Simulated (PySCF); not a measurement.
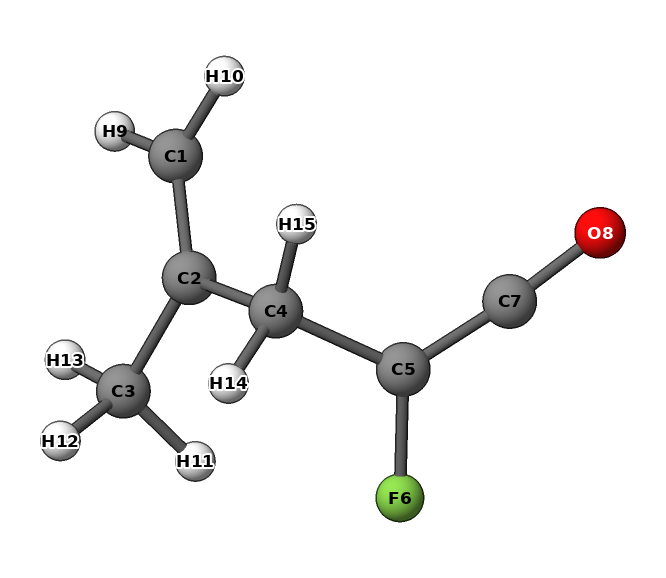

The questions are on isotropic NMR shieldings of the C atoms. The geometry was computed by an optimisation with GFN2-xTB. No frequency run is at hand to confirm it as a minimum. Method: GIAO PBE0/pcSseg-1 NMR shielding, non-relativistic, gas phase (PySCF 2.14.0).

Which C atom is the most shielded (lowest chemical shift)?

Answer. C3 (160.3 ppm).

Which C atom is the least shielded (highest chemical shift)?

Answer. C7 (−70.8 ppm).

How wide is the range of C shifts?

Answer. 231.1 ppm.

List the isotropic NMR shieldings of the C atoms.

```tsv
atom	σ (ppm)
C1	68.1
C2	30.5
C3	160.3
C4	145.6
C5	59.3
C7	−70.8
```

Timing: the PBE0/pcSseg-1 NMR shielding run behind this (15 atoms in its input) took 21 s on one thread of Arm Neoverse V2, with a peak memory of 0.81 GiB. The host was shared with other jobs.
